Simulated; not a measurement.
## Run report: YGe2Ru2, single-point calculation

System: YGe2Ru2 (I4/mmm, 5 atoms in the cell).
Method: DFT PBE, scalar-relativistic, plane waves, PAW, no spin polarisation.

Figures and captions count atoms from 1; the log counts them from 0 in places.

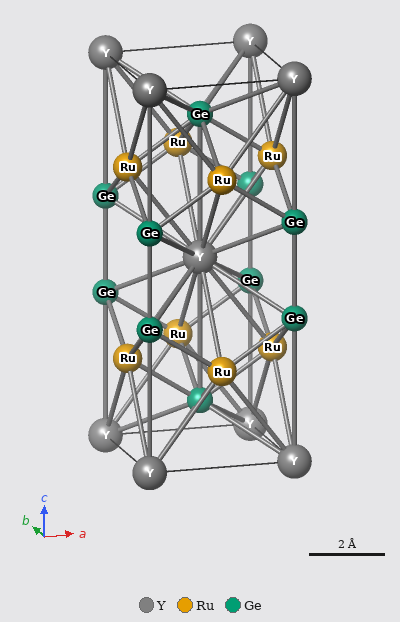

Figure 1. The structure (ball-and-stick view of the cell 2 times as large as that of the calculation, set on its symmetry axes, seen slightly off an axis).

The input:
```yaml
crystal:
  lattice:
    - [-2.0313009304, 2.0313009304, 5.3195950108]
    - [2.0313009304, -2.0313009304, 5.3195950108]
    - [2.0313009304, 2.0313009304, -5.3195950108]
  atoms:
    - { symbol: "Y", position: [0.0, 0.0, 0.0] }
    - { symbol: Ru, position: [0.75, 0.25, 0.5] }
    - { symbol: Ru, position: [0.25, 0.75, 0.5] }
    - { symbol: Ge, position: [0.374, 0.374, 0.0] }
    - { symbol: Ge, position: [0.626, 0.626, 0.0] }
basis:
  ecutwfc: 420
  ecutrho_ratio: 4
kpoints:
  mp_grid: { grid: [10, 10, 10] }
hamiltonian:
  xc: pbe
scf:
  occupations: { method: gaussian, width: 0.05 }
output:
  forces: true
  stress: true
  eigenvalues: true
```

Hardware: 8 threads of Intel Xeon @ 2.50GHz (Skylake/Cascade Lake), 189 GiB of memory available, shared host.

Launch command:
```bash
dft run input.yaml --threads 8 --pin off --max-ram 15360MiB --backend cpu --events-out ev --progress --plain --runs-dir out
```

Output:
```
basis.fft_grid_basis auto: the FFT boxes are laid along the combinations [[1, 0, 1], [0, 1, 1], [0, 0, 1]] of the cell's own vectors, 4.063, 4.063 and 6.046 Å long. The dense box has 30×30×45 points. Along the cell's own vectors, as sized, it would have 45×45×45, 2.25 times as many. Of the 16 symmetry operations that the crystal satisfies within crystal.symmetry.tolerance (time reversal apart; of a slab, those that keep its plane) the dense box along the cell's own vectors carries 16, and the one as laid loses 12 of those. basis.fft_grid_basis: typed keeps the cell's own vectors: state it where this run's energies or levels are differenced outside the engine with another run's, or held beside a run that keeps those vectors.
Engine: dft, x86_64-unknown-linux-gnu
Pseudopotentials: kind: paw
Pseudopotential: Y, paw, valence charge 11, recommended cutoff 420 eV (normal), Y.paw
Pseudopotential: Ru, paw, valence charge 16, recommended cutoff 420 eV (normal), Ru.paw
Pseudopotential: Ge, paw, valence charge 14, recommended cutoff 420 eV (normal), Ge.paw
Functional definition: PBE
  parameter kappa = 0.804
  parameter beta = 0.06672455060314922
  exchange = pbe_x(kappa = kappa, mu = beta*pi^2/3)
  correlation = pbe_c(beta = beta)
Crystal: 5 atoms, lattice volume = 87.798 Å³
Basis set: ecut = 420 eV, 1701 PW (Γ), FFT grids on a1+a3, a2+a3, a3, exchange–correlation on 60×60×90 points (8 copies of the dense FFT grid, shifted against one another)
Bands: 43, of which v1, the nominal top of the filled ones, is band 36 counted from 1 (35 counted from 0)
Symmetry: 16 space group operations
Space group: I4/mmm (ITA 139), of the structure as read, at distance tolerance 4.4e-5 Å
k-points: 102 of 1000
Non-local potential: Y, projectors of the file, l = 0: 3, l = 1: 2, l = 2: 2, l = 3: 1
Non-local potential: Ru, projectors of the file, l = 0: 3, l = 1: 2, l = 2: 2, l = 3: 1
Non-local potential: Ge, projectors of the file, l = 0: 2, l = 1: 2, l = 2: 3, l = 3: 1
PAW form: soft (Blöchl's): semilocal exchange-correlation on the pseudo side does not see the compensation charge
PAW one-centre angular grid: Y, 590 points (default); XC on 64 Gauss nodes
PAW one-centre angular grid: Ru, 590 points (default); XC on 64 Gauss nodes
PAW one-centre angular grid: Ge, 590 points (default); XC on 64 Gauss nodes
Initial density: superposition of atomic densities (neutral atoms: chi_scale 0, normalization atom), corrected by the library's trained network
Initial wavefunctions: pseudopotential atomic-orbital guess
Functional: x = pbe(κ = 0.804, μ = 0.2195149727645171), c = pbe(β = 0.06672455060314922)
SCF iter   1: F=—  HF=-24198.913976 eV  |F-HF|=—  |Δ(HF+E_count)|=         —  Δρ=2.32e-3  dr2=2.92e-3  ethr=1.77e-3  ⟨swp⟩=6.0  Hψ=14857  notcnv=0  defer=25
preconditioner: auto → Kerker (q_TF=auto, 2.633 Å⁻¹)  [metal: Δε(μ)=0.013 eV  Ē_g=16.096 eV  σ=0.050 eV  W_gap=0.14  n_scr=32 (ndim 8)  ℏωp=28.9 eV  f_vac=0.000  D(μ)=4.01/eV (n_scr^D=32)]
SCF iter   2: F=—  HF=-24198.915730 eV  |F-HF|=—  |Δ(HF+E_count)|=   1.75e-3  Δρ=1.32e-3  dr2=1.06e-3  ethr=4.12e-6  ⟨swp⟩=2.4  Hψ=8699  notcnv=0  defer=32
SCF iter   3: F=—  HF=-24198.915699 eV  |F-HF|=—  |Δ(HF+E_count)|=   3.15e-5  Δρ=2.47e-4  dr2=7.00e-5  ethr=1.49e-6  ⟨swp⟩=2.0  Hψ=5716  notcnv=0  defer=32
SCF iter   4: F=—  HF=-24198.915678 eV  |F-HF|=—  |Δ(HF+E_count)|=   2.08e-5  Δρ=1.16e-4  dr2=1.63e-5  ethr=9.86e-8  ⟨swp⟩=2.0  Hψ=6196  notcnv=0  defer=32
SCF iter   5: F=—  HF=-24198.915673 eV  |F-HF|=—  |Δ(HF+E_count)|=   4.95e-6  Δρ=4.51e-5  dr2=2.22e-6  ethr=2.29e-8  ⟨swp⟩=2.0  Hψ=6567  notcnv=0  defer=32
SCF iter   6: F=—  HF=-24198.915672 eV  |F-HF|=—  |Δ(HF+E_count)|=   7.09e-7  Δρ=1.64e-5  dr2=2.87e-7  ethr=3.13e-9  ⟨swp⟩=2.0  Hψ=6743  notcnv=0  defer=32
SCF iter   7: F=-24198.915672 eV  HF=-24198.915672 eV  |F-HF|=4.82e-9  |Δ(HF+E_count)|=   3.54e-8  Δρ=4.24e-6  dr2=1.42e-8  ethr=1.41e-10  ⟨swp⟩=7.4  Hψ=15065  notcnv=0
SCF 1 converged in 7 iterations: F = -24198.915672 eV  dr2 = 1.42e-8
  greatest PAW one-centre occupation: 0.998 electrons in one spin orbital (limit 2), on the Ge atom at site 4 (counted from 0), in its partial waves of l = 2
```

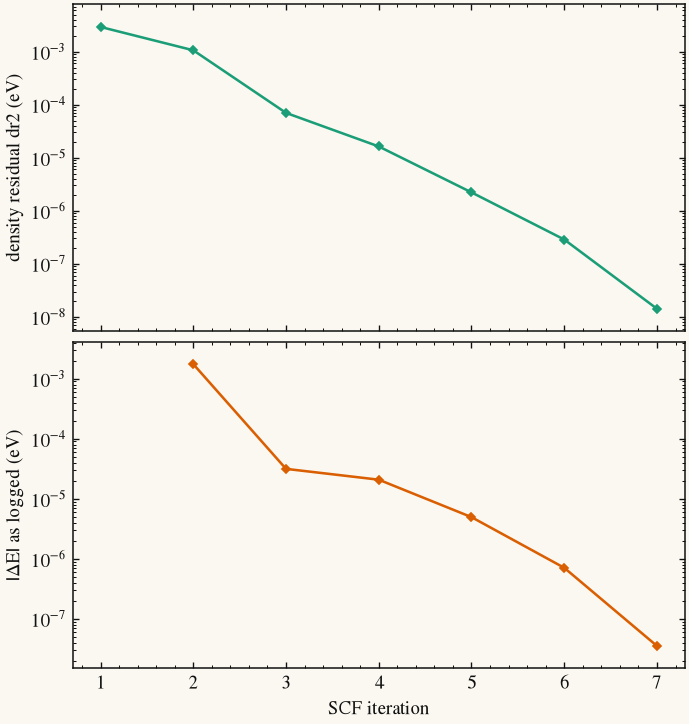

Figure 2. Convergence of the self-consistent field: density residual dr2 and size of the energy change against the SCF iteration. The residual falls at every step.

```
SCF converged after 7 iterations
Free energy (F): -24198.915672 eV
Harris-Foulkes:  -24198.915672 eV  (|F-HF|=4.82e-9)
Internal energy: -24198.910659 eV  (E = F + TS)
E sigma→0 (E₀):  -24198.913165 eV
Entropy (-TS):   -0.005013 eV (-1.003 meV/atom)
Fermi energy:    15.415778 eV
--- Per-component energies (eV) ---
  E_band       = -493.796871
  E_kinetic    = 1565.456571
  E_local      = -8707.355992  (includes V_loc(G=0)·N_el)
  E_nonlocal   = 1578.554225
  E_hartree    = 3504.509988
  E_xc         = -709.185448
  E_vxc        = -811.715465  (∫ρ·V_xc dr)
  E_paw        = -13790.083455  (= ΣΔE_a)
  E_vpaw       = -1127.755318  (= ΣTr[D̂ρ^β])
  E_aug_tail   = 0.000409  (compensation charges beyond the density's cutoff)
  E_ewald      = -7640.806955
  E_smearing   = -0.005013  (= −TS)
  E_closure    = 0.000000  (closes the sum)
  Σ components = -24198.915672   (vs F -24198.915672, Δ=0.00e0)
--- Forces (eV/Å), atoms counted from 1 ---
  atom   1  Y      0.00000000    -0.00000000     0.00000000
  atom   2  Ru     0.00000000     0.00000000     0.00000000
  atom   3  Ru     0.00000000     0.00000000     0.00000000
  atom   4  Ge     0.00000000     0.00000000     0.42315585
  atom   5  Ge     0.00000000     0.00000000    -0.42315585
  max |Σ_I F_I| component: 1.11e-16 eV/Å
--- Stress (GPa, compression-positive) ---
        8.168168       0.000000       0.000000
        0.000000       8.168168      -0.000000
        0.000000       0.000000      -3.788905
  P = ⅓ Tr σ = 4.1825 GPa (41.825 kbar)
--- Band table (eV; the first three rows and the last of 102) ---
  k-point 0: bands = ["-56.6536", "-56.6011", "-27.3399", "-26.8383", "-26.8383", "-26.6874", "-26.6214", "-26.5676", "-26.5676", "-8.6950", "-8.6644", "-8.6644", "-8.6105", "-8.6105", "-8.6004", "-8.5956", "-8.5850", "-8.5789", "-8.5725", "-7.3411", "-7.3411", "-7.2330", "4.5010", "7.2533", "9.7506", "11.5236", "11.5236", "11.8858", "12.3083", "13.9498", "13.9498", "14.5342", "14.5696", "15.1821", "15.3604", "15.3604", "15.8627", "17.2245", "18.2129", "18.7133", "18.7133", "18.8392", "19.4854"]
  k-point 1: bands = ["-56.6511", "-56.6036", "-27.3392", "-26.8420", "-26.8103", "-26.6840", "-26.6244", "-26.5975", "-26.5650", "-8.6948", "-8.6652", "-8.6636", "-8.6119", "-8.6117", "-8.5994", "-8.5958", "-8.5868", "-8.5779", "-8.5729", "-7.3515", "-7.3486", "-7.2315", "4.6621", "7.2873", "9.9516", "11.2218", "11.6280", "12.0668", "12.3024", "13.4903", "14.0705", "14.5471", "14.5642", "15.1802", "15.2427", "15.2845", "15.6571", "17.0700", "17.2372", "18.7920", "18.9775", "19.1720", "20.2741"]
  k-point 2: bands = ["-56.6445", "-56.6101", "-27.3373", "-26.8517", "-26.7365", "-26.6752", "-26.6752", "-26.6321", "-26.5581", "-8.6945", "-8.6676", "-8.6632", "-8.6154", "-8.6144", "-8.5970", "-8.5962", "-8.5897", "-8.5772", "-8.5732", "-7.3761", "-7.3682", "-7.2267", "5.0753", "7.3768", "10.3488", "10.8387", "11.9122", "12.3930", "12.4425", "12.5209", "14.1312", "14.3490", "14.3770", "14.9191", "15.0477", "15.1696", "15.3844", "16.3199", "17.4044", "19.0582", "19.4555", "19.4835", "19.6617"]
  k-point 101: bands = ["-56.6536", "-56.6011", "-27.3451", "-26.8383", "-26.8383", "-26.6817", "-26.6213", "-26.5676", "-26.5676", "-8.6937", "-8.6608", "-8.6608", "-8.6145", "-8.6145", "-8.6065", "-8.5896", "-8.5791", "-8.5790", "-8.5784", "-7.3396", "-7.3396", "-7.2457", "5.4045", "5.8962", "10.0152", "11.4997", "11.4997", "11.9072", "12.1914", "13.3929", "13.5555", "13.5555", "15.5898", "15.8625", "15.9998", "15.9998", "17.2244", "17.3032", "18.0478", "18.7041", "18.8456", "18.8456", "19.4688"]
```

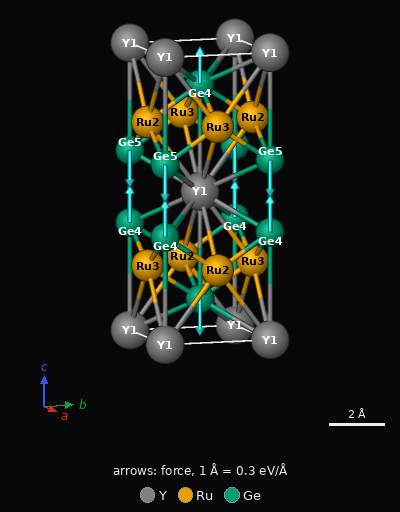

Figure 3. Forces on the atoms as teal arrows (ball-and-stick view of the cell 2 times as large as that of the calculation, set on its symmetry axes, seen slightly off an axis; atoms are numbered from 1 in the order of the input). The largest act on Ge4, Ge5 (0.42 eV/Å). The geometry is not a stationary point of this energy.

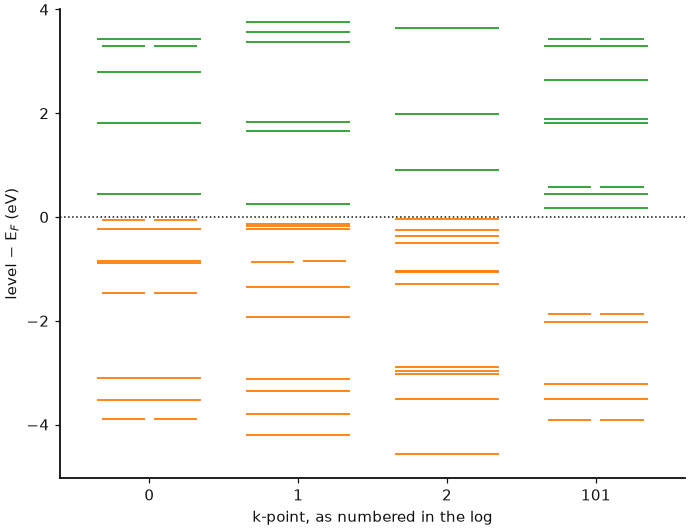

Figure 4. Kohn–Sham levels near the Fermi level (dotted) at the few k-points that the log prints; levels within 0.02 eV of each other stand side by side. The system is metallic on the full mesh.

Key numbers:

- outcome: converged
- space group (tolerance 0.01 Å): I4/mmm (139)
- electrons treated: 71
- free energy: −24198.9157 eV
- Fermi energy: 15.416 eV
- gap on the k-point mesh: none (metallic)
- pressure: 4.18 GPa
- largest force (length of the vector): 0.423 eV/Å
- wall time: 6.3 s (CPU time 39 s)
- peak memory: 0.71 GiB
